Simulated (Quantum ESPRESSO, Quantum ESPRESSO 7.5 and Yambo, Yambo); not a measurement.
# A GW chain in Yambo: BP (honeycomb monolayer)

Wanted: ground state, empty states, screening and self-energy for BP (honeycomb monolayer).

Calculated with Quantum ESPRESSO 7.5 and Yambo 5.3.0; PBE and many-body steps on it, plane waves.

## 1. The structure

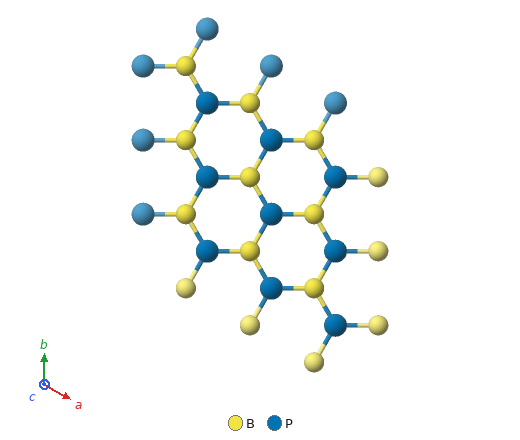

The cell as given, from above (boron yellow, phosphorus blue). 3×3×1 cells are drawn. Some periodic images of atoms are drawn too.

The cell holds 2 atoms: 1 B and 1 P. Its edges and angles: a = 3.213 Å, b = 3.213 Å, c = 14.000 Å, α = 90.0°, β = 90.0°, γ = 120.0°. Vacuum lies along c.

The structure was relaxed with PBE. The runs that relaxed it are not among those shown.

## 2. Ground state

This step: Quantum ESPRESSO 7.5; DFT, PBE, plane waves, norm-conserving pseudopotentials.

The ground-state density comes first.

The input, pw.in:

```
&control
  calculation = 'scf'
  prefix = 'x'
  outdir = 'o'
  pseudo_dir = 'pseudo'
/
&system
  ibrav = 0
  nat = 2
  ntyp = 2
  ecutwfc = 68.0
  nbnd = 9
  force_symmorphic = .true.
/
&electrons
  conv_thr = 1e-10
  electron_maxstep = 80
  mixing_beta = 0.5
/
ATOMIC_SPECIES
  B 10.81 B.upf
  P 30.974 P.upf
CELL_PARAMETERS angstrom
  3.2129855102 -0.0000000000 0.0000000000
  -1.6064927551 2.7825270738 0.0000000000
  0.0000000000 0.0000000000 14.0000000000
ATOMIC_POSITIONS crystal
  B 0.3333333333 0.6666666667 0.5000000000
  P 0.6666666667 0.3333333333 0.5000000000
K_POINTS automatic
  12 12 1 0 0 0
```

Launch:

```console
OMP_NUM_THREADS=1 mpirun -n 4 pw.x -nk 4 -in pw.in > pw.out
```

Log:

```text
Program PWSCF v.7.5 starts

     This program is part of the open-source Quantum ESPRESSO suite
     for quantum simulation of materials; please cite
         "P. Giannozzi et al., J. Phys.:Condens. Matter 21 395502 (2009);
         "P. Giannozzi et al., J. Phys.:Condens. Matter 29 465901 (2017);
         "P. Giannozzi et al., J. Chem. Phys. 152 154105 (2020);
     in publications or presentations arising from this work. More details at
     Message from routine setup:
     using ibrav=0 with symmetry is DISCOURAGED, use correct ibrav instead

     G-vector sticks info

     bravais-lattice index     =            0
     lattice parameter (alat)  =       6.0717  a.u.
     unit-cell volume          =     844.6423 (a.u.)^3
     number of atoms/cell      =            2
     number of atomic types    =            2
     number of electrons       =         8.00
     number of Kohn-Sham states=            9
     kinetic-energy cutoff     =      68.0000  Ry
     charge density cutoff     =     272.0000  Ry
     scf convergence threshold =      1.0E-10
     mixing beta               =       0.5000
     number of iterations used =            8  plain     mixing
     Exchange-correlation= PBE
                           (   1   4   3   4   0   0   0)

     celldm(1)=   6.071663  celldm(2)=   0.000000  celldm(3)=   0.000000
     celldm(4)=   0.000000  celldm(5)=   0.000000  celldm(6)=   0.000000

     crystal axes: (cart. coord. in units of alat)
               a(1) = (   1.000000  -0.000000   0.000000 )
               a(2) = (  -0.500000   0.866025   0.000000 )
               a(3) = (   0.000000   0.000000   4.357318 )

     reciprocal axes: (cart. coord. in units 2 pi/alat)
               b(1) = (  1.000000  0.577350 -0.000000 )
               b(2) = (  0.000000  1.154701 -0.000000 )
               b(3) = ( -0.000000 -0.000000  0.229499 )
     Pseudo is Norm-conserving + core correction, Zval =  3.0
     Generated using ONCVPSP code by D. R. Hamann
     Using radial grid of 1534 points,  4 beta functions with:
     Pseudo is Norm-conserving + core correction, Zval =  5.0
     Generated using ONCVPSP code by D. R. Hamann
     Using radial grid of 1298 points,  6 beta functions with:
     B                 3.00    10.81000     B ( 1.00)
     P                 5.00    30.97400     P ( 1.00)

     12 Sym. Ops. (no inversion) found

   Cartesian axes

     site n.     atom                  positions (alat units)
         1        B      tau(   1) = (  -0.0000000   0.5773503   2.1786591  )
         2        P      tau(   2) = (   0.5000000   0.2886751   2.1786591  )

     number of k points=    19
                       cart. coord. in units 2pi/alat
        k(    1) = (   0.0000000   0.0000000   0.0000000), wk =   0.0138889
        k(    2) = (   0.0000000   0.0962250   0.0000000), wk =   0.0833333
        k(    3) = (   0.0000000   0.1924501   0.0000000), wk =   0.0833333
        k(    4) = (   0.0000000   0.2886751   0.0000000), wk =   0.0833333
        k(    5) = (   0.0000000   0.3849002   0.0000000), wk =   0.0833333
        k(    6) = (   0.0000000   0.4811252   0.0000000), wk =   0.0833333
        k(    7) = (   0.0000000  -0.5773503   0.0000000), wk =   0.0416667
        k(    8) = (   0.0833333   0.1443376   0.0000000), wk =   0.0833333
        k(    9) = (   0.0833333   0.2405626   0.0000000), wk =   0.1666667
        k(   10) = (   0.0833333   0.3367877   0.0000000), wk =   0.1666667
     [... 7 further rows ...]
        k(   18) = (   0.2500000   0.5292377   0.0000000), wk =   0.1666667
        k(   19) = (   0.3333333   0.5773503   0.0000000), wk =   0.0277778

     Dense  grid:    63979 G-vectors     FFT dimensions: (  32,  32, 144)

     Initial potential from superposition of free atoms

     starting charge       7.9996, renormalised to       8.0000
     Starting wfcs are    8 randomized atomic wfcs +    1 random wfcs

     per-process dynamical memory:    42.0 Mb

     Self-consistent Calculation

     iteration #  1     ecut=    68.00 Ry     beta= 0.50

     total energy              =     -19.70770483 Ry
     estimated scf accuracy    <       0.17793260 Ry

     iteration #  2     ecut=    68.00 Ry     beta= 0.50

     total energy              =     -19.73551510 Ry
     estimated scf accuracy    <       0.01870707 Ry

     iteration #  3     ecut=    68.00 Ry     beta= 0.50

     total energy              =     -19.73737756 Ry
     estimated scf accuracy    <       0.00227154 Ry

     iteration #  4     ecut=    68.00 Ry     beta= 0.50

     total energy              =     -19.73756453 Ry
     estimated scf accuracy    <       0.00012105 Ry

     iteration #  5     ecut=    68.00 Ry     beta= 0.50

     total energy              =     -19.73758022 Ry
     estimated scf accuracy    <       0.00001274 Ry

     iteration #  6     ecut=    68.00 Ry     beta= 0.50

     total energy              =     -19.73758206 Ry
     estimated scf accuracy    <       0.00000021 Ry

     iteration #  7     ecut=    68.00 Ry     beta= 0.50

     total energy              =     -19.73758225 Ry
     estimated scf accuracy    <       0.00000018 Ry

     iteration #  8     ecut=    68.00 Ry     beta= 0.50

     total energy              =     -19.73758226 Ry
     estimated scf accuracy    <       0.00000002 Ry

     iteration #  9     ecut=    68.00 Ry     beta= 0.50

     total energy              =     -19.73758227 Ry
     estimated scf accuracy    <          5.1E-10 Ry

     iteration # 10     ecut=    68.00 Ry     beta= 0.50

     total energy              =     -19.73758227 Ry
     estimated scf accuracy    <          3.0E-10 Ry

     iteration # 11     ecut=    68.00 Ry     beta= 0.50

     End of self-consistent calculation

          k = 0.0000 0.0000 0.0000 (  7899 PWs)   bands (ev):

   -16.1762  -6.6286  -4.1563  -4.1563   1.2673   2.1655   2.1655   2.5844
     2.9241

          k = 0.0000 0.0962 0.0000 (  7931 PWs)   bands (ev):

   -16.0708  -6.5141  -4.6920  -4.3600   1.3848   1.9744   2.5936   2.7150
     3.1795

          k = 0.0000 0.1925 0.0000 (  7968 PWs)   bands (ev):

   -15.7574  -6.1734  -5.9528  -4.8310   1.4594   1.8675   3.1026   3.6206
     3.7324

          k = 0.0000 0.2887 0.0000 (  8002 PWs)   bands (ev):

     [... further k-points ...]

     highest occupied, lowest unoccupied level (ev):    -2.4907   -1.5921

!    total energy              =     -19.73758227 Ry
     estimated scf accuracy    <          1.3E-12 Ry

     The total energy is the sum of the following terms:
     one-electron contribution =     -77.39277313 Ry
     hartree contribution      =      39.83663842 Ry
     xc contribution           =      -6.50502248 Ry
     ewald contribution        =      24.32357491 Ry

     convergence has been achieved in  11 iterations

     XML data file, charge density, pseudopotentials, collected wavefunctions

=------------------------------------------------------------------------------=
   JOB DONE.
=------------------------------------------------------------------------------=
```

The job ended after 6.8 s (4 MPI ranks of Arm Neoverse V1, shared host; peak memory 0.33 GiB).

This step gave:

| Item | Value |
| --- | --- |
| total energy | -268.5435 eV |
| gap | 0.8986 eV |
| k of the valence top | 0.3333, 0.3333, 0 |
| k of the conduction bottom | 0.3333, 0.3333, 0 |
| least direct gap | 0.8986 eV |

The gap is direct, at (0.333, 0.333, 0.000).

## 3. Bands along the symmetry lines

Levels along a band path, at the cheap level, show where the edges lie and whether the meshes to come will hold them.

The input, pw.in:

```
&control
  calculation = 'bands'
  prefix = 'x'
  outdir = 'o'
  pseudo_dir = 'pseudo'
/
&system
  ibrav = 0
  nat = 2
  ntyp = 2
  ecutwfc = 68.0
  nbnd = 10
  force_symmorphic = .true.
/
&electrons
  conv_thr = 1e-9
  electron_maxstep = 80
  diago_full_acc = .true.
  diago_thr_init = 5e-6
/
ATOMIC_SPECIES
  B 10.81 B.upf
  P 30.974 P.upf
CELL_PARAMETERS angstrom
  3.2129855102 -0.0000000000 0.0000000000
  -1.6064927551 2.7825270738 0.0000000000
  0.0000000000 0.0000000000 14.0000000000
ATOMIC_POSITIONS crystal
  B 0.3333333333 0.6666666667 0.5000000000
  P 0.6666666667 0.3333333333 0.5000000000
K_POINTS crystal
  25
  0.00000000 0.00000000 0.00000000 1
  0.06250000 0.00000000 0.00000000 1
  0.12500000 0.00000000 0.00000000 1
  0.18750000 0.00000000 0.00000000 1
  0.25000000 0.00000000 0.00000000 1
  0.31250000 0.00000000 0.00000000 1
  0.37500000 0.00000000 0.00000000 1
  0.43750000 0.00000000 0.00000000 1
  0.50000000 0.00000000 0.00000000 1
  0.47916667 0.04166667 0.00000000 1
  0.45833333 0.08333333 0.00000000 1
  0.43750000 0.12500000 0.00000000 1
  0.41666666 0.16666666 0.00000000 1
  0.39583333 0.20833333 0.00000000 1
  0.37500000 0.25000000 0.00000000 1
  0.35416666 0.29166666 0.00000000 1
  0.33333333 0.33333333 0.00000000 1
  0.29166666 0.29166666 0.00000000 1
  0.25000000 0.25000000 0.00000000 1
  0.20833333 0.20833333 0.00000000 1
  0.16666666 0.16666666 0.00000000 1
  0.12500000 0.12500000 0.00000000 1
  0.08333333 0.08333333 0.00000000 1
  0.04166667 0.04166667 0.00000000 1
  0.00000000 0.00000000 0.00000000 1
```

Log:

```text
[banner, memory and clock lines left out]
Program PWSCF v.7.5 starts

     Atomic positions and unit cell read from directory:
     o/x.save/

     Message from routine setup:
     using ibrav=0 with symmetry is DISCOURAGED, use correct ibrav instead

     G-vector sticks info

     bravais-lattice index     =            0
     lattice parameter (alat)  =       6.0717  a.u.
     unit-cell volume          =     844.6423 (a.u.)^3
     number of atoms/cell      =            2
     number of atomic types    =            2
     number of electrons       =         8.00
     number of Kohn-Sham states=           10
     kinetic-energy cutoff     =      68.0000  Ry
     charge density cutoff     =     272.0000  Ry
     Exchange-correlation= PBE
                           (   1   4   3   4   0   0   0)

     celldm(1)=   6.071663  celldm(2)=   0.000000  celldm(3)=   0.000000
     celldm(4)=   0.000000  celldm(5)=   0.000000  celldm(6)=   0.000000

     crystal axes: (cart. coord. in units of alat)
               a(1) = (   1.000000  -0.000000   0.000000 )
               a(2) = (  -0.500000   0.866025   0.000000 )
               a(3) = (   0.000000   0.000000   4.357318 )

     reciprocal axes: (cart. coord. in units 2 pi/alat)
               b(1) = (  1.000000  0.577350 -0.000000 )
               b(2) = (  0.000000  1.154701 -0.000000 )
               b(3) = ( -0.000000 -0.000000  0.229499 )
     Pseudo is Norm-conserving + core correction, Zval =  3.0
     Generated using ONCVPSP code by D. R. Hamann
     Using radial grid of 1534 points,  4 beta functions with:
     Pseudo is Norm-conserving + core correction, Zval =  5.0
     Generated using ONCVPSP code by D. R. Hamann
     Using radial grid of 1298 points,  6 beta functions with:
     B                 3.00    10.81000     B ( 1.00)
     P                 5.00    30.97400     P ( 1.00)

     12 Sym. Ops. (no inversion) found

   Cartesian axes

     site n.     atom                  positions (alat units)
         1        B      tau(   1) = (  -0.0000000   0.5773503   2.1786591  )
         2        P      tau(   2) = (   0.5000000   0.2886751   2.1786591  )

     number of k points=    25
                       cart. coord. in units 2pi/alat
        k(    1) = (   0.0000000   0.0000000   0.0000000), wk =   0.0800000
        k(    2) = (   0.0625000   0.0360844   0.0000000), wk =   0.0800000
        k(    3) = (   0.1250000   0.0721688   0.0000000), wk =   0.0800000
[...]
[... 13 further rows ...]
        k(   24) = (   0.0416667   0.0721688   0.0000000), wk =   0.0800000
        k(   25) = (   0.0000000   0.0000000   0.0000000), wk =   0.0800000

     Dense  grid:    63979 G-vectors     FFT dimensions: (  32,  32, 144)

     The potential is recalculated from file :
     o/x.save/charge-density

     Starting wfcs are    8 randomized atomic wfcs +    2 random wfcs

     Band Structure Calculation

     End of band structure calculation

          k = 0.0000 0.0000 0.0000 (  7899 PWs)   bands (ev):

   -16.1762  -6.6286  -4.1563  -4.1563   1.2673   2.1655   2.1655   2.5844
     2.9241   3.3345

          k = 0.0625 0.0361 0.0000 (  7929 PWs)   bands (ev):

   -16.1168  -6.5641  -4.4677  -4.2747   1.3347   2.0485   2.4102   2.6579
     3.0912   3.5638

          k = 0.1250 0.0722 0.0000 (  7946 PWs)   bands (ev):

   -15.9396  -6.3716  -5.2669  -4.5775   1.5000   1.8247   2.8776   3.0904
     3.3767   4.2770

[...]
k = 0.0417 0.0722 0.0000 (  7928 PWs)   bands (ev):

   -16.0971  -6.5427  -4.5589  -4.3193   1.3570   2.0477   2.4464   2.6824
     3.1352   3.6533

          k = 0.0000 0.0000 0.0000 (  7899 PWs)   bands (ev):

   -16.1762  -6.6286  -4.1563  -4.1563   1.2673   2.1655   2.1655   2.5844
     2.9241   3.3345

     XML data file, pseudopotentials, collected wavefunctions
```

It took 4.4 s on 4 MPI ranks; peak memory 0.25 GiB.

Numbers from this step:

```
gap                        : 0.8986 eV
k of the valence top       : 0.3333, 0.3333, 0
k of the conduction bottom : 0.3333, 0.3333, 0
least direct gap           : 0.8986 eV
```

The gap is 0.899 eV, as in the run before at this level.

The electronic bands at the labelled points (eV, zero at the top of the highest filled band; v1 is the highest filled band, c1 the lowest empty one):

| point | v4 | v3 | v2 | v1 | c1 | c2 | c3 | c4 |
| --- | --- | --- | --- | --- | --- | --- | --- | --- |
| Γ | -13.69 | -4.14 | -1.67 | -1.67 | 3.76 | 4.66 | 4.66 | 5.08 |
| M | -10.90 | -8.32 | -3.65 | -1.05 | 1.48 | 2.84 | 7.84 | 8.78 |
| K | -10.26 | -7.91 | -6.26 | 0.00 | 0.90 | 6.40 | 7.27 | 8.46 |
| Γ | -13.69 | -4.14 | -1.67 | -1.67 | 3.76 | 4.66 | 4.66 | 5.08 |

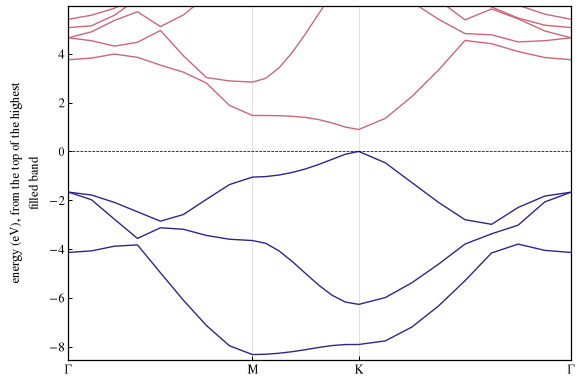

Electronic bands along the path; lines of filled and empty bands in two colours.

## 4. Empty states on the mesh, 9×9×1 mesh, 62 bands

The sums over transitions need many empty states on a uniform mesh; this step solves for them.

The input, pw.in:

```
&control
  calculation = 'nscf'
  prefix = 'x'
  outdir = 'o'
  pseudo_dir = 'pseudo'
/
&system
  ibrav = 0
  nat = 2
  ntyp = 2
  ecutwfc = 68.0
  nbnd = 62
  force_symmorphic = .true.
/
&electrons
  conv_thr = 1e-9
  electron_maxstep = 80
  diago_full_acc = .true.
  diago_thr_init = 5e-6
/
ATOMIC_SPECIES
  B 10.81 B.upf
  P 30.974 P.upf
CELL_PARAMETERS angstrom
  3.2129855102 -0.0000000000 0.0000000000
  -1.6064927551 2.7825270738 0.0000000000
  0.0000000000 0.0000000000 14.0000000000
ATOMIC_POSITIONS crystal
  B 0.3333333333 0.6666666667 0.5000000000
  P 0.6666666667 0.3333333333 0.5000000000
K_POINTS automatic
  9 9 1 0 0 0
```

Log:

```text
[banner, memory and clock lines left out]
Program PWSCF v.7.5 starts

     Atomic positions and unit cell read from directory:
     o/x.save/

     Message from routine setup:
     using ibrav=0 with symmetry is DISCOURAGED, use correct ibrav instead

     G-vector sticks info

     bravais-lattice index     =            0
     lattice parameter (alat)  =       6.0717  a.u.
     unit-cell volume          =     844.6423 (a.u.)^3
     number of atoms/cell      =            2
     number of atomic types    =            2
     number of electrons       =         8.00
     number of Kohn-Sham states=           62
     kinetic-energy cutoff     =      68.0000  Ry
     charge density cutoff     =     272.0000  Ry
     Exchange-correlation= PBE
                           (   1   4   3   4   0   0   0)

     celldm(1)=   6.071663  celldm(2)=   0.000000  celldm(3)=   0.000000
     celldm(4)=   0.000000  celldm(5)=   0.000000  celldm(6)=   0.000000

     crystal axes: (cart. coord. in units of alat)
               a(1) = (   1.000000  -0.000000   0.000000 )
               a(2) = (  -0.500000   0.866025   0.000000 )
               a(3) = (   0.000000   0.000000   4.357318 )

     reciprocal axes: (cart. coord. in units 2 pi/alat)
               b(1) = (  1.000000  0.577350 -0.000000 )
               b(2) = (  0.000000  1.154701 -0.000000 )
               b(3) = ( -0.000000 -0.000000  0.229499 )
     Pseudo is Norm-conserving + core correction, Zval =  3.0
     Generated using ONCVPSP code by D. R. Hamann
     Using radial grid of 1534 points,  4 beta functions with:
     Pseudo is Norm-conserving + core correction, Zval =  5.0
     Generated using ONCVPSP code by D. R. Hamann
     Using radial grid of 1298 points,  6 beta functions with:
     B                 3.00    10.81000     B ( 1.00)
     P                 5.00    30.97400     P ( 1.00)

     12 Sym. Ops. (no inversion) found

   Cartesian axes

     site n.     atom                  positions (alat units)
         1        B      tau(   1) = (  -0.0000000   0.5773503   2.1786591  )
         2        P      tau(   2) = (   0.5000000   0.2886751   2.1786591  )

     number of k points=    12
                       cart. coord. in units 2pi/alat
        k(    1) = (   0.0000000   0.0000000   0.0000000), wk =   0.0246914
        k(    2) = (   0.0000000   0.1283001   0.0000000), wk =   0.1481481
        k(    3) = (   0.0000000   0.2566001   0.0000000), wk =   0.1481481
[...]
k(   11) = (   0.2222222   0.5132002   0.0000000), wk =   0.2962963
        k(   12) = (   0.3333333   0.5773503   0.0000000), wk =   0.0493827

     Dense  grid:    63979 G-vectors     FFT dimensions: (  32,  32, 144)

     The potential is recalculated from file :
     o/x.save/charge-density

     Starting wfcs are    8 randomized atomic wfcs +   54 random wfcs

     Band Structure Calculation

     End of band structure calculation

          k = 0.0000 0.0000 0.0000 (  7899 PWs)   bands (ev):

   -16.1762  -6.6286  -4.1563  -4.1563   1.2673   2.1655   2.1655   2.5844
     2.9241   3.3344   5.5480   6.1197   6.2317  10.2749  10.2751  11.0853
    11.0853  11.1306  15.9255  16.6380  16.6380  17.3054  18.5728  20.0274
[...]
27.3612  28.9780  29.3905  29.3905  29.9673  30.0261

          k = 0.0000 0.1283 0.0000 (  7938 PWs)   bands (ev):

[...]
28.1006  28.3885  28.4200  28.5255  28.8848  29.7164

          k = 0.0000 0.2566 0.0000 (  7980 PWs)   bands (ev):

[...]
23.6158  24.4088  25.6659  25.7588  26.0334  26.4450  26.5627  26.6551
    26.8813  27.4378  27.6189  27.7562  27.8502  27.8818  28.9689  29.4328
    30.0765  30.1957  30.4472  30.5058  30.8546  31.8124

          k = 0.0000 0.3849 0.0000 (  7982 PWs)   bands (ev):

     [... further k-points ...]

     highest occupied, lowest unoccupied level (ev):    -2.4907   -1.5921

     XML data file, pseudopotentials, collected wavefunctions
```

It took 11 s on 4 MPI ranks; peak memory 0.41 GiB.

This step gave:

```
gap                                                           : 0.8986 eV
k of the valence top                                          : 0.3333, 0.3333, 0
k of the conduction bottom                                    : 0.3333, 0.3333, 0
least direct gap                                              : 0.8986 eV
k points computed                                             : 12
lowest point of the top converged band, above the valence top : 32.21 eV
```

On this mesh the gap is 0.899 eV.

[end of part 1 of 2]

[Paths, hosts, dates, memory and timing lines, banners, echoed tables and standing remarks are left out of the program output.]

[Logs are printed without paths, hosts, clocks, repeated set-up lines and the standing remarks that a program may print on its own settings, such as how far it seeks lower states.]

[Runs of the session that timed out or met a known fault of the program may be left out.]

[Hosts, paths, dates, database ids (printed as entryN), source tags and the programs' standing remarks are cut or masked in the printed files.]
